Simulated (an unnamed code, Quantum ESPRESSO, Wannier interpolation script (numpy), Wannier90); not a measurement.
## Spin Hall response of honeycomb sheet of AsSb

Wanted: a Wannier model of honeycomb sheet of AsSb with spin–orbit coupling and its spin Hall conductivity.

Main program and level: unnamed code; PBE, plane waves, spinors with spin–orbit coupling; Wannier interpolation.

## Step 1: The starting structure

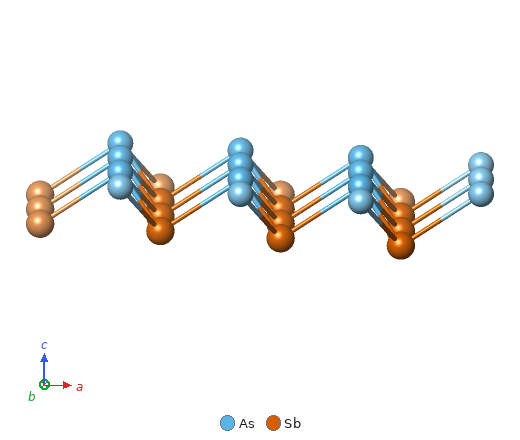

The starting structure, seen nearly edge on (arsenic blue, antimony orange). 3×3×1 cells are drawn. Some periodic images of atoms are drawn too.

The cell holds 2 atoms: 1 As and 1 Sb. Its edges and angles: a = 3.754 Å, b = 3.754 Å, c = 14.400 Å, α = 90.0°, β = 90.0°, γ = 120.0°. own sheet built from covalent radii, 13 A of vacuum; start for a relaxation. Vacuum lies along c.

 

## Step 2: Coarse relaxation

The built sheet is only a guess, so atoms and in-plane cell are relaxed first, cheaply: no spin–orbit coupling and a coarse mesh. The height of the cell is held.

The input, input.yaml:

```yaml
crystal:
  lattice:
    - [3.753558, 0.0, 0.0]
    - [-1.876779, 3.250677, 0.0]
    - [0.0, 0.0, 14.4]
  atoms:
    - { symbol: As, position: [0.33333333, 0.66666667, 0.54861111] }
    - { symbol: Sb, position: [0.66666667, 0.33333333, 0.45138889] }
kpoints:
  mp_grid: { grid: [5, 5, 1] }
scf:
  occupations: { method: fermi_dirac, width: 0.05 }
  max_iter: 100
  lower_state_search: "off"
hamiltonian:
  xc: pbe
  pseudopotentials: { kind: paw, paw: { folder: soft_1 } }
relax:
  adjacent_minimum: "off"
  f_tol: 0.05
  max_steps: 40
  cell: { fix: [c, alpha, beta] }
```

Run with:

```sh
> dft run input.yaml --threads 4 --pin off --max-ram 10240MiB --backend cpu --events-out ev --progress --plain --runs-dir out
```

Numbers of over 12 decimals in the logs are rounded to 6 here.

What it wrote:

```text
Engine: dft, aarch64-unknown-linux-gnu
Pseudopotentials: kind: paw
Pseudopotential: As, paw, valence charge 15, recommended cutoff 420 eV (normal), soft_1/As.paw
Pseudopotential: Sb, paw, valence charge 15, recommended cutoff 420 eV (normal), soft_1/Sb.paw
Functional definition: PBE
  parameter kappa = 0.804
  parameter beta = 0.066725
  exchange = pbe_x(kappa = kappa, mu = beta*pi^2/3)
[...]
P = ⅓ Tr σ = 0.0071 GPa (0.071 kbar)
--- Relaxed structure (5 steps of the walk, 4 accepted, 1 SCFs on fresh bases) ---
  F+E_penalty+E_count = -11340.58405456 eV   max|allowed force component| = 3.136e-3 eV/Å   (the final SCF, on the basis selected at the relaxed cell)
  cell:  # Å, volume = 187.6984 Å³
    - [3.879571, 0, 0]
    - [-1.939786, 3.359807, 0]
    - [0, 0, 14.4]
  atoms:
    - { symbol: As, position: [0.333333, 0.666667, 0.552134] }
    - { symbol: Sb, position: [0.666667, 0.333333, 0.447866] }
[key lines of the parts left out:]
SCF converged after 7 iterations
Free energy (F): -11340.584055 eV
Fermi energy:    -0.383528 eV
```

It took 3.2 s on 4 threads of Arm Neoverse V2, shared host; peak memory 0.41 GiB.

Step by step:

```
step  energy less that of the first step (eV)  largest force component (eV/Å)  pressure (GPa)  volume (Å³)
   1                                   0.0000                          1.7225            2.34       175.70
   2                                   0.1063                          2.1299           -1.25       180.73
   3                                  -0.1580                          0.2063            0.12       183.35
   4                                  -0.1653                          0.0117            0.04       186.92
   5                                  -0.1655                          0.0035            0.01       187.70
  6*                                  -0.1660                          0.0031            0.01       187.70
```

Relaxation steps marked * repeat the geometry before them on a plane-wave basis chosen anew for their cell, so energy and pressure can jump there. Relaxation step 2 was tried and not accepted.

The run keeps the 6 symmetry operations that it works with, so distortions that break them were not tested.

```
cell as run  before  after  change
      a (Å)   3.754  3.880  +3.4 %
      b (Å)   3.754  3.880  +3.4 %
```

The atoms that moved most (Å, along periodic axes as changes of fractional coordinates times the final cell, across vacuum about the mean position):

```
atom     dx     dy      dz  length
 As1  0.000  0.000   0.051   0.051
 Sb2  0.000  0.000  -0.051   0.051
```

The relaxed structure:

```xyz
2
Lattice="3.8796 0.0000 0.0000 -1.9398 3.3598 0.0000 0.0000 0.0000 14.4000" Properties=species:S:1:pos:R:3
As    0.0000    2.2399    7.9507
Sb    1.9398    1.1199    6.4493
```

## Step 3: Relaxation

A finer mesh and a tighter force limit carry the relaxation on; a new start also renews the basis for the changed cell.

input.yaml, the sections that differ from step 2:

```yaml
crystal:
  lattice:
    - [3.8795713202, 0.0, 0.0]
    - [-1.9397856601, 3.3598073191, 0.0]
    - [0.0, 0.0, 14.4]
  atoms:
    - { symbol: As, position: [0.3333333333, 0.6666666667, 0.5521335154] }
    - { symbol: Sb, position: [0.6666666667, 0.3333333333, 0.4478664846] }
kpoints:
  mp_grid: { grid: [7, 7, 1] }
relax:
  adjacent_minimum: "off"
  f_tol: 0.01
  max_steps: 60
  cell: { fix: [c, alpha, beta] }
# scf, hamiltonian: as in step 2
```

What it wrote:

```text
[...]
Crystal: 2 atoms, lattice volume = 187.698 Å³
Basis set: ecut = 420 eV, 3721 PW (Γ), exchange–correlation on 54×54×200 points (8 copies of the dense FFT grid, shifted against one another)
Bands: 19, of which v1, the nominal top of the filled ones, is band 15 counted from 1 (14 counted from 0)
Symmetry: 6 space group operations
[...]
k-points: 8 of 49 (time reversal used)
[...]
-0.000000      -0.039343      -0.000000
        0.000000       0.000000      -0.011618
  P = ⅓ Tr σ = -0.0301 GPa (-0.301 kbar)
--- Relaxed structure (3 steps of the walk, 2 accepted, 1 SCFs on fresh bases) ---
[...]
cell:  # Å, volume = 187.2035 Å³
    - [3.874453, 0.0, 0]
    - [-1.937226, 3.355375, 0]
    - [0, 0, 14.4]
  atoms:
    - { symbol: As, position: [0.333333, 0.666667, 0.552285] }
    - { symbol: Sb, position: [0.666667, 0.333333, 0.447715] }
[key lines of the parts left out:]
SCF converged after 6 iterations
Free energy (F): -11340.621999 eV
Fermi energy:    -0.420462 eV
```

The job ended after 2.9 s (4 threads; peak memory 0.42 GiB; 10 s of CPU time).

The steps of the relaxation:

```
step  energy less that of the first step (eV)  largest force component (eV/Å)  pressure (GPa)  volume (Å³)
   1                                   0.0000                          0.0198           -0.04       187.70
   2                                   0.0001                          0.0876           -0.06       186.66
   3                                  -0.0002                          0.0084           -0.03       187.20
  4*                                  -0.0002                          0.0084           -0.03       187.20
```

Relaxation steps marked * repeat the geometry before them on a plane-wave basis chosen anew for their cell, so energy and pressure can jump there. Relaxation step 2 was tried and not accepted.

Forces are held to the 6 operations that the run works with; a distortion that breaks them can't arise in this run.

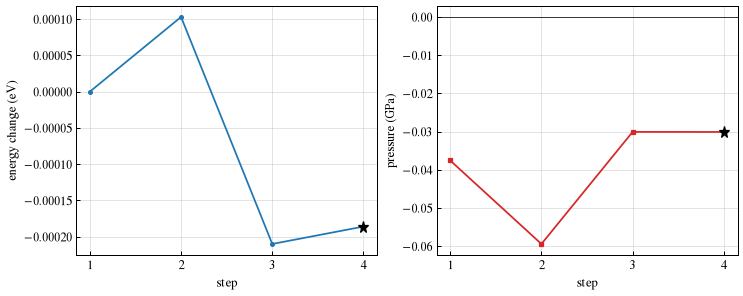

Energy and pressure along the relaxation. Stars mark steps on a basis chosen anew.

```
cell as run  before  after  change
      a (Å)   3.880  3.874  -0.1 %
      b (Å)   3.880  3.874  -0.1 %
```

Final coordinates:

```cif
data_structure
_symmetry_space_group_name_H-M 'P 1'
_symmetry_Int_Tables_number 1
_cell_length_a 3.8745
_cell_length_b 3.8745
_cell_length_c 14.4000
_cell_angle_alpha 90.000
_cell_angle_beta 90.000
_cell_angle_gamma 120.000
_cell_volume 187.20
loop_
_atom_site_label
_atom_site_type_symbol
_atom_site_fract_x
_atom_site_fract_y
_atom_site_fract_z
_atom_site_occupancy
As1 As 0.33333 0.66667 0.55229 1
Sb2 Sb 0.66667 0.33333 0.44771 1
```

## Step 4: Self-consistent run

A spin Hall current needs spin–orbit coupling here, so the states are spinors from the start. The run fixes the density and the energy scale for the windows of the Wannier step. A path through the zone is solved too, as a test for the model.

The input, input.yaml:

```yaml
crystal:
  lattice:
    - [3.8744529207, 0.0, 0.0]
    - [-1.9372264604, 3.3553746551, 0.0]
    - [0.0, 0.0, 14.4]
  atoms:
    - { symbol: As, position: [0.3333333333, 0.6666666667, 0.5522851833] }
    - { symbol: Sb, position: [0.6666666667, 0.3333333333, 0.4477148167] }
kpoints:
  mp_grid: { grid: [6, 6, 1] }
  band_path:
    path:
      - [0.0, 0.0, 0.0]
      - [0.5, 0.0, 0.0]
      - [0.3333333333, 0.3333333333, 0.0]
      - [0.0, 0.0, 0.0]
    npoints: 15
scf:
  occupations: { method: fermi_dirac, width: 0.05 }
  n_extra_bands: 8
  max_iter: 120
  lower_state_search: "off"
hamiltonian:
  xc: pbe
  pseudopotentials: { kind: paw_fr, paw: { folder: soft_1 } }
magnetization:
  noncollinear: true
  spin_orbit: true
output:
  write_bands: true
  eigenvalues: true
checkpoint:
  write: ck
```

What it wrote:

```text
[...]
non-collinear run that drives no moment, with spin-orbit: no starting moment large enough to seed its density (crystal.atoms[].spin), no starting occupations that ask for one, no magnetisation constraint and no magnetic field, so the semilocal B_xc is pinned to zero
Crystal: 2 atoms, lattice volume = 187.203 Å³
Basis set: ecut = 420 eV, 3673 PW (Γ)
Bands: 38, of which v1, the nominal top of the filled ones, is band 30 counted from 1 (29 counted from 0)
Symmetry: 6 space group operations + 6 with time reversal
[...]
k-points: 7 of 36 (time reversal used)
Projection manifold: j_resolved (fully-relativistic pseudo-atomic orbitals)
[...]
SCF iter   1: F=—  HF=-11343.247316 eV  |F-HF|=—  |Δ(HF+E_count)|=         —  Δρ=1.39e-2  dr2=6.60e-1  dr2_m=0.00e0 (ungated)  ethr=2.12e-3  |M|=0.00e0 ∫|m|=0.00e0 μB  |m|>n=0.0e0 m-floor=0.0e0 τ_xc=0.0e0  β_m=0.30  ⟨swp⟩=1.1  Hψ=1852  notcnv=0
[...]
spin=Noncollinear: Resta preconditioning applied to the charge; magnetization (m_x, m_y, m_z) channels mix plain (no charge-response kernel on spin).
SCF iter   2: F=—  HF=-11343.166793 eV  |F-HF|=—  |Δ(HF+E_count)|=   8.05e-2  Δρ=9.07e-3  dr2=1.53e-1  dr2_m=0.00e0 (ungated)  ethr=2.12e-3  |M|=0.00e0 ∫|m|=0.00e0 μB  |m|>n=0.0e0 m-floor=0.0e0 τ_xc=0.0e0  β_m=0.36  ⟨swp⟩=3.1  Hψ=557  notcnv=0  defer=8
[...]
SCF iter   8: F=-11343.147156 eV  HF=-11343.147156 eV  |F-HF|=3.38e-8  |Δ(HF+E_count)|=   1.83e-7  Δρ=4.04e-6  dr2=2.43e-8  dr2_m=0.00e0 (ungated)  ethr=3.33e-10  |M|=0.00e0 ∫|m|=0.00e0 μB  |m|>n=0.0e0 m-floor=0.0e0 τ_xc=0.0e0  ⟨swp⟩=10.3  Hψ=1075  notcnv=0
SCF 1 converged in 8 iterations: F = -11343.147156 eV  dr2 = 2.43e-8
[...]
NSCF: frozen V_eff on 46 k-points
SCF converged after 8 iterations
Magnetization: |M| = 0.0000 μB,  M = (+0.0000, +0.0000, +0.0000) μB
Absolute magnetization: 0.0000 μB (∫|m|)
  site 0: m = (+0.0000, +0.0000, +0.0000) μB, |m| = 0.0000 μB  (R = 1.11 Å)
  site 1: m = (+0.0000, +0.0000, +0.0000) μB, |m| = 0.0000 μB  (R = 1.11 Å)
Free energy (F): -11343.147156 eV
[...]
Internal energy: -11343.147156 eV  (E = F + TS)
E sigma→0 (E₀):  -11343.147156 eV
Entropy (-TS):   -0.000000 eV (-0.000 meV/atom)
Fermi energy:    -0.361705 eV
[...]
--- Band table (eV; the first three rows and the last of 7) ---
  k-point 0: bands = [... 26 lower, -1.2270, -1.2270, -0.9867, -0.9867, 0.5429, 0.5429, 1.9466, 1.9466, ... 4 higher]
  k-point 1: bands = [... 26 lower, -1.8187, -1.7699, -1.4600, -1.4437, 0.9196, 0.9501, 2.3501, 2.5068, ... 4 higher]
  k-point 2: bands = [... 26 lower, -2.5392, -2.5077, -1.8667, -1.8010, 0.3302, 0.3950, 2.3199, 2.4042, ... 4 higher]
  k-point 6: bands = [... 26 lower, -3.2195, -3.0343, -2.7896, -2.7256, 0.6178, 0.6959, 2.5341, 2.7102, ... 4 higher]
```

It took 11 s on 4 threads; peak memory 0.85 GiB.

Read from the output:

```
Fermi energy                      : -0.3617 eV
gap, the smaller of mesh and path : 1.315 eV
```

The run, held to time reversal, converged; its Fermi energy lies at -0.36 eV on this program's zero.

## Step 5: Topological invariants

The run restarts from the converged density, follows the filled states over planes of the zone, and reads parities where the symmetry of the state allows it.

input.yaml, the sections that differ from step 4:

```yaml
kpoints:
  mp_grid: { grid: [6, 6, 1] }
checkpoint:
  read: ck
output:
  topological_invariants: true
# crystal, scf, hamiltonian, magnetization: as in step 4
```

What it wrote:

```text
[...]
Crystal: 2 atoms, lattice volume = 187.203 Å³
Basis set: ecut = 420 eV, 3673 PW (Γ)
Bands: 38, of which v1, the nominal top of the filled ones, is band 30 counted from 1 (29 counted from 0)
Symmetry: 6 space group operations + 6 with time reversal
[...]
k-points: 7 of 36 (time reversal used)
[...]
--- Topological invariants of the lowest 30 bands, as many as the electrons (of this functional, at the state reached) ---
  two sampled axes: the sheet's index is ν = 0
  bands 30 and 31 are separated throughout the plane, as estimated from the states at the SCF's k-points
  smallest direct gap kept (no minimum is searched for): 1.5296 eV, known to 3.7e-4 eV, at k = (0.0000, 0.0000, 0.0000) in reciprocal vectors
  plane       ν
  k3 = 0      0
[key lines of the parts left out:]
Converged-ψ floor refinement (derivative, response, wavefunction or occupation consumer): ⟨swp⟩=6.3  Hψ=1945  notcnv=0
SCF converged after 3 iterations
Magnetization: |M| = 0.0000 μB,  M = (+0.0000, +0.0000, +0.0000) μB
Free energy (F): -11343.147156 eV
Fermi energy:    -0.361647 eV
```

It took 9.4 s on 4 threads; peak memory 0.87 GiB; 36 s of CPU time.

Planes of the zone:

```
normal   place  result
    b3  centre   ν = 0
```

The Z₂ index is 0: no edge states are protected by time reversal.

## Step 6: Overlaps and projections

The dense sums are done on a tight-binding model made from this coarse mesh. The frozen window covers the Fermi energy, where the model has to be best; the outer window reaches high to give the trial orbitals states to project on.

Trial orbitals: As 4s, As 4p, Sb 5s and Sb 5p (16 spinor functions). The windows are counted from -0.33 eV, midway between the highest filled and the lowest empty state of the run before: outer to 10.0 eV above it, frozen to 2.4 eV.

input.yaml: that of step 5 with these lines changed.

```diff
@@ -24,2 +24,10 @@
 output:
-  topological_invariants: true
+  wannier:
+    kmesh: [4, 4, 1]
+    projections:
+      - { species: As, l: s, shell: 4 }
+      - { species: As, l: p, shell: 4 }
+      - { species: Sb, l: s, shell: 5 }
+      - { species: Sb, l: p, shell: 5 }
+    seedname: w
+    disentanglement: { window: [-13.54, 9.67], frozen_window: [-13.54, 2.02] }
```

What it wrote:

```text
[...]
Crystal: 2 atoms, lattice volume = 187.203 Å³
Basis set: ecut = 420 eV, 3673 PW (Γ)
Bands: 38, of which v1, the nominal top of the filled ones, is band 30 counted from 1 (29 counted from 0)
Symmetry: 6 space group operations + 6 with time reversal
[...]
k-points: 7 of 36 (time reversal used)
Projection manifold: j_resolved (fully-relativistic pseudo-atomic orbitals)
[...]
SCF iter   3: F=-11343.147156 eV  HF=-11343.147156 eV  |F-HF|=1.33e-8  |Δ(HF+E_count)|=   1.16e-8  Δρ=2.07e-6  dr2=6.72e-9  dr2_m=0.00e0 (ungated)  ethr=5.53e-11  |M|=0.00e0 ∫|m|=0.00e0 μB  |m|>n=0.0e0 m-floor=0.0e0 τ_xc=0.0e0  ⟨swp⟩=1.0  Hψ=618  notcnv=0
SCF 1 converged in 3 iterations: F = -11343.147156 eV  dr2 = 6.72e-9
[...]
WARN: eigensolver did not converge in 6 slots of this pass, the one above among them; of largest residual over every band (k=4): 2 band(s) unlocked (lowest unlocked band 36, counted from 0; max residual 4.73e-3 eV among the unlocked bands, 4.73e-3 eV over every band); of lowest unlocked band (k=0): band 36
the Wannier pass solved 6 of the 16 points of its mesh, and has the states at the others by symmetry: states obtained by the crystal's operations at points that were solved too leave a residual of 3.46e-13 eV (read by the count's bands and the next), within 6.67e-6 eV
[...]
SCF converged after 3 iterations
Magnetization: |M| = 0.0000 μB,  M = (+0.0000, +0.0000, +0.0000) μB
Absolute magnetization: 0.0000 μB (∫|m|)
  site 0: m = (+0.0000, +0.0000, +0.0000) μB, |m| = 0.0000 μB  (R = 1.11 Å)
  site 1: m = (+0.0000, +0.0000, +0.0000) μB, |m| = 0.0000 μB  (R = 1.11 Å)
Free energy (F): -11343.147156 eV
[...]
Internal energy: -11343.147156 eV  (E = F + TS)
E sigma→0 (E₀):  -11343.147156 eV
Entropy (-TS):   -0.000000 eV (-0.000 meV/atom)
Fermi energy:    -0.361647 eV
[...]
--- Band table (eV; the first three rows and the last of 7) ---
  k-point 0: bands = [... 26 lower, -1.2269, -1.2269, -0.9867, -0.9867, 0.5430, 0.5430, 1.9467, 1.9467, ... 4 higher]
  k-point 1: bands = [... 26 lower, -1.8186, -1.7698, -1.4599, -1.4437, 0.9197, 0.9502, 2.3501, 2.5068, ... 4 higher]
  k-point 2: bands = [... 26 lower, -2.5391, -2.5076, -1.8666, -1.8010, 0.3303, 0.3950, 2.3199, 2.4043, ... 4 higher]
  k-point 6: bands = [... 26 lower, -3.2195, -3.0342, -2.7896, -2.7256, 0.6179, 0.6960, 2.5342, 2.7102, ... 4 higher]
```

The job ended after 14 s (4 threads; peak memory 0.83 GiB).

The run warns that some states missed the solver's threshold; the test on the path below shows whether that reached the model.

The run wrote the overlaps, projections and energies for the next step.

(Continued in part 2 of 2.)

[Logs and program files are shortened in this print: banners, set-up blocks, solver, clock and traceback lines can be left out without a mark of their own.]

[Logs are printed without paths, hosts, clocks, repeated set-up lines and the standing remarks that a program may print on its own settings, such as how far it seeks lower states.]

[Hosts, paths, dates, database ids (printed as entryN), source tags and the programs' standing remarks are cut or masked in the printed files.]

[Where a cell is said to come from a database of computed structures, the database is the Materials Project.]

[Lattice constants of own cells that a recipe calls measured were typed without a cited source.]

[This study's Quantum ESPRESSO runs used version 7.5.]
